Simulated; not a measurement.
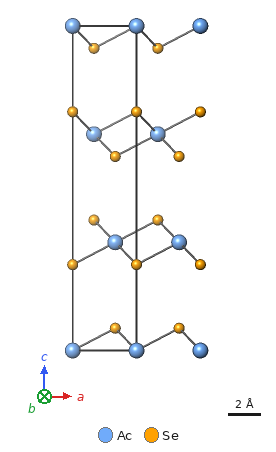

This is the input geometry for a relaxation of a crystal of AcSe2 (built on the CdCl2 type) (coarse preliminary run). The picture is a ball-and-stick view of the conventional cell (3 times the calculation's cell), repeated 2 × 1 × 1 with one cell outlined, seen along the b axis. Lengths and directions refer to the drawn axes.

Case: volume 43.989 Å^3/atom.

All numbers below come from DFT PBE, scalar-relativistic, plane waves, PAW.

Input file:
```yaml
crystal:
  lattice:
    - [2.3501145921, 1.3568392924, 6.897572243]
    - [-2.3501145921, 1.3568392924, 6.897572243]
    - [0.0, -2.7136785848, 6.897572243]
  atoms:
    - { symbol: Ac, position: [0.0, 0.0, 0.0] }
    - { symbol: Se, position: [0.2646289044, 0.2646289044, 0.2646289044] }
    - { symbol: Se, position: [0.7353710956, 0.7353710956, 0.7353710956] }
basis:
  ecutwfc: 600
  ecutrho_ratio: 5
kpoints:
  mp_grid: { grid: [6, 6, 6] }
hamiltonian:
  xc: pbe
scf:
  occupations: { method: gaussian, width: 0.05 }
output:
  forces: true
  stress: true
  eigenvalues: true
relax:
  f_tol: 0.04
  max_steps: 40
  cell: { stress_tol: 0.4, fix: [volume] }
```

**Where does the relaxation end?**

The energy falls by 14.9 meV per atom in 3 accepted moves (4 points after the start). Largest force component: 0.3 eV/Å at the start, 0.015 eV/Å at the end. Pressure: 1.08 GPa at the start and −0.95 GPa at the end. At 1 point the geometry stayed and the basis and grid were re-selected for the new cell (energy shift of less than 0.05 meV per atom at most each time). The largest moves relative to the cell, 0.077 Å, are those of Se2 and Se3. Se2 goes along −c. Ac stays in place. The drawn cell changes at constant volume: a = b 4.700 → 4.807 Å (+2.3 %), c 20.693 → 19.783 Å (−4.4 %). Some distances before and after: Ac1–Se2 3.064 → 3.125 Å. The space group stays R-3m (No. 166). The run took roughly 2.2 core-minutes on a shared host.

The structure at the end:

```xyz
3
Lattice="2.4035 1.3877 6.5945 -2.4035 1.3877 6.5945 0.0000 -2.7753 6.5945" Properties=species:S:1:pos:R:3 pbc="T T T"
Ac    0.0000    0.0000    0.0000
Se    0.0000    0.0000    5.1578
Se    0.0000    0.0000   14.6256
```

After the run, drawn alike:

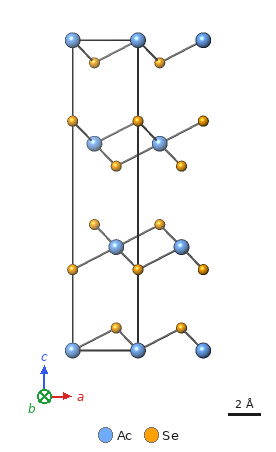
